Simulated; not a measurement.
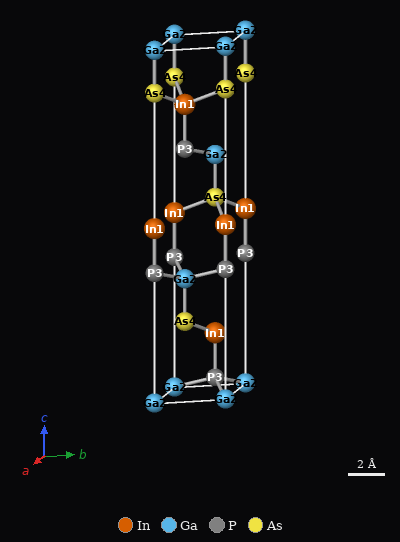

*The input geometry (ball-and-stick view of the cell 3 times as large as that of the calculation, set on its symmetry axes, seen slightly off an axis; atoms are numbered from 1 in the order of the input). An atom can appear more than once, as a periodic image.*

**Geometry relaxation, with input and output: InGaAsP (part 1 of 2)**

The run: geometry relaxation of InGaAsP (4 atoms in the cell). Method and program: DFT PBEsol, scalar-relativistic, plane waves, PAW, no spin polarisation.

It belongs to a series of runs on one base structure; here: cell and atoms relaxed tightly for response. Figures and captions count atoms from 1; the log counts them from 0 in places.

Input file
```yaml
crystal:
  lattice:
    - [2.0338700641, 1.174255429, 6.7086036989]
    - [-2.0338700641, 1.174255429, 6.7086036989]
    - [0.0, -2.348510858, 6.7086036989]
  atoms:
    - { symbol: In, position: [0.4966225904, 0.4966225904, 0.4966225904] }
    - { symbol: Ga, position: [0.002180938, 0.002180938, 0.002180938] }
    - { symbol: P, position: [0.3702422304, 0.3702422304, 0.3702422304] }
    - { symbol: As, position: [0.8809542512, 0.8809542512, 0.8809542512] }
basis:
  ecutwfc: 420
kpoints:
  mp_grid: { grid: [12, 12, 12] }
hamiltonian:
  xc: pbesol
scf:
  occupations: { method: fermi_dirac, width: 0.15 }
output:
  forces: true
  stress: true
  eigenvalues: true
relax:
  adjacent_minimum: "off"
  f_tol: 0.001
  max_steps: 60
  cell: { stress_tol: 0.01 }
```

Command:
```bash
dft run input.yaml --threads 2 --pin off --max-ram 6144MiB --backend cpu --events-out ev --progress --plain --runs-dir out
```

Log
```
basis.fft_grid_basis auto: the FFT boxes are laid along the combinations [[1, 0, -1], [0, 1, -1], [0, 0, 1]] of the cell's own vectors, 4.068, 4.068 and 7.108 Å long. The dense box has 30×30×48 points. Along the cell's own vectors, as sized, it would have 48×48×48, 2.56 times as many. Of the 6 symmetry operations that the crystal satisfies within crystal.symmetry.tolerance (time reversal apart; of a slab, those that keep its plane) the dense box along the cell's own vectors carries 6, and the one as laid loses 4 of those. basis.fft_grid_basis: typed keeps the cell's own vectors: state it where this run's energies or levels are differenced outside the engine with another run's, or held beside a run that keeps those vectors.
band count auto-derived: 29 (N_el = 46.0; filled up to band 23; 28 by the electrons, moments and atoms)
Engine: dft, x86_64-unknown-linux-gnu
Pseudopotentials: kind: paw
Pseudopotential: In, paw, valence charge 13, recommended cutoff 420 eV (normal), In.paw
Pseudopotential: Ga, paw, valence charge 13, recommended cutoff 420 eV (normal), Ga.paw
Pseudopotential: P, paw, valence charge 5, recommended cutoff 420 eV (normal), P.paw
Pseudopotential: As, paw, valence charge 15, recommended cutoff 420 eV (normal), As.paw
Functional definition: PBEsol
  exchange = pbesol_x
  correlation = pbesol_c
Crystal: 4 atoms, lattice volume = 96.132 Å³
Basis set: ecut = 420 eV, 1889 PW (Γ), FFT grids on a1−a3, a2−a3, a3, exchange–correlation on 60×60×96 points (8 copies of the dense FFT grid, shifted against one another)
Bands: 29, of which v1, the nominal top of the filled ones, is band 23 counted from 1 (22 counted from 0)
Symmetry: 6 space group operations
Space group: R3m (ITA 160), of the structure as read, at distance tolerance 4.6e-5 Å
k-points: 189 of 1728 (time reversal used)
Non-local potential: In, projectors of the file, l = 0: 2, l = 1: 2, l = 2: 2, l = 3: 2
Non-local potential: Ga, projectors of the file, l = 0: 2, l = 1: 2, l = 2: 3, l = 3: 1
Non-local potential: P, projectors of the file, l = 0: 2, l = 1: 2, l = 2: 2
Non-local potential: As, projectors of the file, l = 0: 2, l = 1: 2, l = 2: 3, l = 3: 1
PAW form: soft (Blöchl's): semilocal exchange-correlation on the pseudo side does not see the compensation charge
PAW frozen core: In, regenerated for the run's functional, and the local potential with it (the file was generated under x = pbe(κ = 0.804, μ = 0.2195149727645171), c = pbe(β = 0.06672455060314922))
PAW frozen core: Ga, regenerated for the run's functional, and the local potential with it (the file was generated under x = pbe(κ = 0.804, μ = 0.2195149727645171), c = pbe(β = 0.06672455060314922))
PAW frozen core: P, regenerated for the run's functional, and the local potential with it (the file was generated under x = pbe(κ = 0.804, μ = 0.2195149727645171), c = pbe(β = 0.06672455060314922))
PAW frozen core: As, regenerated for the run's functional, and the local potential with it (the file was generated under x = pbe(κ = 0.804, μ = 0.2195149727645171), c = pbe(β = 0.06672455060314922))
PAW one-centre angular grid: In, 590 points (default); XC on 64 Gauss nodes
PAW one-centre angular grid: Ga, 590 points (default); XC on 64 Gauss nodes
PAW one-centre angular grid: P, 110 points (default); XC on 64 Gauss nodes
PAW one-centre angular grid: As, 590 points (default); XC on 64 Gauss nodes
Initial density: superposition of atomic densities (neutral atoms: chi_scale 0, normalization atom), corrected by the library's trained network
Initial wavefunctions: pseudopotential atomic-orbital guess
Functional: x = pbesol(κ = 0.804, μ = 0.12345679012345678), c = pbesol(β = 0.046)
SCF iter   1: F=—  HF=-14822.573437 eV  |F-HF|=—  |Δ(HF+E_count)|=         —  Δρ=4.56e-3  dr2=3.74e-2  ethr=1.77e-3  ⟨swp⟩=6.3  Hψ=25093  notcnv=0
preconditioner: auto → Kerker (q_TF=auto, 2.413 Å⁻¹)  [metal: Δε(μ)=0.189 eV  Ē_g=14.183 eV  σ=0.150 eV  W_gap=0.30  n_scr=28 (ndim 8)  ℏωp=22.7 eV  f_vac=0.047  D(μ)=0.08/eV (n_scr^D=0)]
SCF iter   2: F=—  HF=-14822.563345 eV  |F-HF|=—  |Δ(HF+E_count)|=   1.01e-2  Δρ=2.56e-3  dr2=1.33e-2  ethr=8.14e-5  ⟨swp⟩=2.0  Hψ=7785  notcnv=0
SCF iter   3: F=—  HF=-14822.560467 eV  |F-HF|=—  |Δ(HF+E_count)|=   2.88e-3  Δρ=1.01e-3  dr2=1.55e-3  ethr=2.89e-5  ⟨swp⟩=2.0  Hψ=8875  notcnv=0
SCF iter   4: F=—  HF=-14822.560101 eV  |F-HF|=—  |Δ(HF+E_count)|=   3.66e-4  Δρ=4.81e-4  dr2=7.43e-4  ethr=3.37e-6  ⟨swp⟩=2.0  Hψ=8636  notcnv=0
SCF iter   5: F=—  HF=-14822.560051 eV  |F-HF|=—  |Δ(HF+E_count)|=   5.02e-5  Δρ=2.10e-4  dr2=1.74e-4  ethr=1.61e-6  ⟨swp⟩=2.0  Hψ=8889  notcnv=0
SCF iter   6: F=—  HF=-14822.560054 eV  |F-HF|=—  |Δ(HF+E_count)|=   3.29e-6  Δρ=1.06e-4  dr2=2.84e-5  ethr=3.78e-7  ⟨swp⟩=2.7  Hψ=9244  notcnv=0
SCF iter   7: F=—  HF=-14822.560048 eV  |F-HF|=—  |Δ(HF+E_count)|=   5.66e-6  Δρ=4.20e-5  dr2=7.99e-6  ethr=6.17e-8  ⟨swp⟩=2.0  Hψ=9910  notcnv=0
SCF iter   8: F=—  HF=-14822.560046 eV  |F-HF|=—  |Δ(HF+E_count)|=   2.05e-6  Δρ=2.39e-5  dr2=1.93e-6  ethr=1.74e-8  ⟨swp⟩=2.0  Hψ=9944  notcnv=0
SCF iter   9: F=—  HF=-14822.560046 eV  |F-HF|=—  |Δ(HF+E_count)|=   1.27e-7  Δρ=1.47e-5  dr2=3.85e-7  ethr=4.19e-9  ⟨swp⟩=2.0  Hψ=9953  notcnv=0
SCF iter  10: F=-14822.560047 eV  HF=-14822.560047 eV  |F-HF|=9.46e-9  |Δ(HF+E_count)|=   7.80e-8  Δρ=3.26e-6  dr2=1.20e-8  ethr=2.17e-10  ⟨swp⟩=7.8  Hψ=26300  notcnv=0
SCF 1 converged in 10 iterations: F = -14822.560047 eV  dr2 = 1.20e-8
  greatest PAW one-centre occupation: 0.999 electrons in one spin orbital (limit 2), on the As atom at site 3 (counted from 0), in its partial waves of l = 2
relax step   1: F+E_penalty+E_count = -14822.56004655 eV  Δ(F+E_penalty+E_count) = +0.000e0 eV  max|allowed force component| = 1.990e-2 eV/Å  Δτ_max = 0.0000 Å  P = +0.023 GPa  Ω = 96.132 Å³  (10 SCF iters, dr2 threshold 1.00e-7 eV, accepted)
Crystal: 4 atoms, lattice volume = 96.167 Å³
Initial density: handed on by an earlier stage of this run
Initial wavefunctions: those handed on with the density
iter 1 solved again at ethr=5.87e-8 eV; its pass at ethr=3.10e-3 eV (dr2=2.70e-5 eV) is discarded
SCF iter   1: F=—  HF=-14822.560071 eV  |F-HF|=—  |Δ(HF+E_count)|=         —  Δρ=1.81e-4  dr2=2.73e-5  ethr=5.87e-8  ⟨swp⟩=3.3  Hψ=25658  notcnv=0
preconditioner: auto → Kerker (q_TF=auto, 2.413 Å⁻¹)  [metal: Δε(μ)=0.185 eV  Ē_g=14.193 eV  σ=0.150 eV  W_gap=0.30  n_scr=28 (ndim 8)  ℏωp=22.7 eV  f_vac=0.036  D(μ)=0.09/eV (n_scr^D=0)]
SCF iter   2: F=—  HF=-14822.560067 eV  |F-HF|=—  |Δ(HF+E_count)|=   4.28e-6  Δρ=9.80e-5  dr2=1.38e-5  ethr=5.87e-8  ⟨swp⟩=1.0  Hψ=5481  notcnv=0
SCF iter   3: F=—  HF=-14822.560067 eV  |F-HF|=—  |Δ(HF+E_count)|=   4.09e-7  Δρ=2.34e-5  dr2=3.29e-6  ethr=3.00e-8  ⟨swp⟩=2.1  Hψ=6317  notcnv=0
SCF iter   4: F=—  HF=-14822.560066 eV  |F-HF|=—  |Δ(HF+E_count)|=   5.39e-7  Δρ=1.96e-5  dr2=9.45e-7  ethr=7.15e-9  ⟨swp⟩=2.0  Hψ=8819  notcnv=0
SCF iter   5: F=—  HF=-14822.560066 eV  |F-HF|=—  |Δ(HF+E_count)|=   4.82e-7  Δρ=7.72e-6  dr2=1.70e-7  ethr=2.06e-9  ⟨swp⟩=2.0  Hψ=8973  notcnv=0
SCF iter   6: F=-14822.560066 eV  HF=-14822.560066 eV  |F-HF|=1.14e-8  |Δ(HF+E_count)|=   1.93e-8  Δρ=3.49e-6  dr2=2.12e-8  ethr=5.38e-11  ⟨swp⟩=5.0  Hψ=28236  notcnv=0
SCF 2 converged in 6 iterations: F = -14822.560066 eV  dr2 = 2.12e-8
relax step   2: F+E_penalty+E_count = -14822.56006569 eV  Δ(F+E_penalty+E_count) = -1.915e-5 eV  max|allowed force component| = 9.755e-3 eV/Å  Δτ_max = 0.0022 Å  P = -0.017 GPa  Ω = 96.167 Å³  energy of the carried Pulay correction = -7.253e-6 eV  (6 SCF iters, dr2 threshold 2.48e-8 eV, accepted)
Crystal: 4 atoms, lattice volume = 96.153 Å³
iter 1 solved again at ethr=4.08e-9 eV; its pass at ethr=3.10e-3 eV (dr2=1.88e-6 eV) is discarded
SCF iter   1: F=—  HF=-14822.560079 eV  |F-HF|=—  |Δ(HF+E_count)|=         —  Δρ=4.94e-5  dr2=1.93e-6  ethr=4.08e-9  ⟨swp⟩=3.0  Hψ=27553  notcnv=0
preconditioner: auto → Kerker (q_TF=auto, 2.413 Å⁻¹)  [metal: Δε(μ)=0.186 eV  Ē_g=14.193 eV  σ=0.150 eV  W_gap=0.30  n_scr=28 (ndim 8)  ℏωp=22.7 eV  f_vac=0.036  D(μ)=0.09/eV (n_scr^D=0)]
SCF iter   2: F=—  HF=-14822.560078 eV  |F-HF|=—  |Δ(HF+E_count)|=   4.62e-7  Δρ=2.71e-5  dr2=9.07e-7  ethr=4.08e-9  ⟨swp⟩=1.0  Hψ=5481  notcnv=0
SCF iter   3: F=—  HF=-14822.560078 eV  |F-HF|=—  |Δ(HF+E_count)|=   1.97e-7  Δρ=7.02e-6  dr2=2.15e-7  ethr=1.97e-9  ⟨swp⟩=2.9  Hψ=10029  notcnv=0
SCF iter   4: F=—  HF=-14822.560078 eV  |F-HF|=—  |Δ(HF+E_count)|=   4.48e-8  Δρ=4.65e-6  dr2=7.90e-8  ethr=4.68e-10  ⟨swp⟩=2.0  Hψ=7701  notcnv=0
SCF iter   5: F=—  HF=-14822.560078 eV  |F-HF|=—  |Δ(HF+E_count)|=   2.54e-8  Δρ=2.37e-6  dr2=1.75e-8  ethr=1.72e-10  ⟨swp⟩=2.0  Hψ=8828  notcnv=0
SCF iter   6: F=-14822.560078 eV  HF=-14822.560078 eV  |F-HF|=2.49e-10  |Δ(HF+E_count)|=   3.13e-9  Δρ=9.15e-7  dr2=1.73e-9  ethr=1.29e-11  ⟨swp⟩=6.0  Hψ=22891  notcnv=0
SCF 3 converged in 6 iterations: F = -14822.560078 eV  dr2 = 1.73e-9
relax step   3: F+E_penalty+E_count = -14822.56007787 eV  Δ(F+E_penalty+E_count) = -1.218e-5 eV  max|allowed force component| = 1.189e-3 eV/Å  Δτ_max = 0.0006 Å  P = -0.002 GPa  Ω = 96.153 Å³  energy of the carried Pulay correction = -4.255e-6 eV  (6 SCF iters, dr2 threshold 5.95e-9 eV, accepted)
Crystal: 4 atoms, lattice volume = 96.150 Å³
iter 1 solved again at ethr=1.35e-11 eV; its pass at ethr=3.10e-3 eV (dr2=6.22e-9 eV) is discarded
SCF iter   1: F=—  HF=-14822.560079 eV  |F-HF|=—  |Δ(HF+E_count)|=         —  Δρ=3.57e-6  dr2=9.24e-9  ethr=1.35e-11  ⟨swp⟩=4.0  Hψ=31131  notcnv=0
preconditioner: auto → Kerker (q_TF=auto, 2.413 Å⁻¹)  [metal: Δε(μ)=0.186 eV  Ē_g=14.194 eV  σ=0.150 eV  W_gap=0.30  n_scr=28 (ndim 8)  ℏωp=22.7 eV  f_vac=0.036  D(μ)=0.09/eV (n_scr^D=0)]
SCF iter   2: F=—  HF=-14822.560079 eV  |F-HF|=—  |Δ(HF+E_count)|=   1.55e-7  Δρ=1.92e-6  dr2=3.04e-9  ethr=1.35e-11  ⟨swp⟩=2.0  Hψ=7773  notcnv=0
SCF iter   3: F=—  HF=-14822.560079 eV  |F-HF|=—  |Δ(HF+E_count)|=  2.09e-10  Δρ=4.43e-7  dr2=3.39e-10  ethr=6.61e-12  ⟨swp⟩=2.5  Hψ=9248  notcnv=0
SCF iter   4: F=—  HF=-14822.560079 eV  |F-HF|=—  |Δ(HF+E_count)|=  2.36e-11  Δρ=2.23e-7  dr2=1.29e-10  ethr=1.00e-12  ⟨swp⟩=5.1  Hψ=20653  notcnv=0
SCF iter   5: F=-14822.560079 eV  HF=-14822.560079 eV  |F-HF|=2.00e-11  |Δ(HF+E_count)|=  3.64e-12  Δρ=1.14e-7  dr2=4.98e-11  ethr=1.00e-12  ⟨swp⟩=4.3  Hψ=19129  notcnv=0
SCF 4 converged in 5 iterations: F = -14822.560079 eV  dr2 = 4.98e-11
relax step   4: F+E_penalty+E_count = -14822.56007855 eV  Δ(F+E_penalty+E_count) = -6.776e-7 eV  max|allowed force component| = 3.595e-4 eV/Å  Δτ_max = 0.0001 Å  P = -0.001 GPa  Ω = 96.150 Å³  energy of the carried Pulay correction = -3.729e-6 eV  (5 SCF iters, dr2 threshold 8.83e-11 eV, accepted)
Initial wavefunctions: pseudopotential atomic-orbital guess (no wavefunctions were taken with the density)
iter 1 solved again at ethr=4.11e-7 eV; its pass at ethr=3.10e-3 eV (dr2=1.89e-4 eV) is discarded
SCF iter   1: F=—  HF=-14822.560082 eV  |F-HF|=—  |Δ(HF+E_count)|=         —  Δρ=1.66e-6  dr2=1.36e-9  ethr=4.11e-7  ⟨swp⟩=3.7  Hψ=38084  notcnv=0
eigensolver tolerance schedule: the retry pair's looser diagonalisation over-reported the residual by 139458.84 of it (diagonalisation noise at an unbounded share of the residual, at the tolerance the schedule requests for it); recorded, not acted on — ethr = c·dr2/N_el stays at c = 1.0e-1
SCF iter   2: F=—  HF=-14822.560083 eV  |F-HF|=—  |Δ(HF+E_count)|=   7.56e-7  Δρ=1.30e-6  dr2=9.29e-10  ethr=2.95e-12  ⟨swp⟩=4.1  Hψ=15509  notcnv=0
SCF iter   3: F=—  HF=-14822.560083 eV  |F-HF|=—  |Δ(HF+E_count)|=  6.66e-10  Δρ=6.90e-7  dr2=2.79e-10  ethr=2.02e-12  ⟨swp⟩=2.0  Hψ=6732  notcnv=0
SCF iter   4: F=—  HF=-14822.560083 eV  |F-HF|=—  |Δ(HF+E_count)|=  1.09e-10  Δρ=3.90e-7  dr2=1.04e-10  ethr=1.00e-12  ⟨swp⟩=2.0  Hψ=7016  notcnv=0
SCF iter   5: F=—  HF=-14822.560083 eV  |F-HF|=—  |Δ(HF+E_count)|=  2.55e-11  Δρ=1.09e-7  dr2=1.61e-11  ethr=1.00e-12  ⟨swp⟩=1.2  Hψ=5581  notcnv=0
SCF iter   6: F=—  HF=-14822.560083 eV  |F-HF|=—  |Δ(HF+E_count)|=  3.64e-12  Δρ=5.36e-8  dr2=4.84e-12  ethr=1.00e-12  ⟨swp⟩=1.2  Hψ=5526  notcnv=0
SCF iter   7: F=-14822.560083 eV  HF=-14822.560083 eV  |F-HF|=3.64e-12  |Δ(HF+E_count)|=    0.00e0  Δρ=3.09e-8  dr2=1.30e-12  ethr=1.00e-12  ⟨swp⟩=8.2  Hψ=26501  notcnv=0
SCF 5 converged in 7 iterations: F = -14822.560083 eV  dr2 = 1.30e-12
relax step   5: F+E_penalty+E_count = -14822.56008263 eV  Δ(F+E_penalty+E_count) = -4.080e-6 eV  max|allowed force component| = 3.608e-4 eV/Å  Δτ_max = 0.0000 Å  P = -0.001 GPa  Ω = 96.150 Å³  stress off target by 1.29e-3 GPa  SCF on the basis re-selected at this cell (its energy is not comparable with the rows above)  (7 SCF iters)
```

The PBEsol cell relaxation behind this (4 atoms in its input) took 2.2 min on 2 threads of Intel Xeon Platinum 8259CL (Skylake/Cascade Lake), with a peak memory of 0.77 GiB. The host was shared with other jobs. The program was a development build.
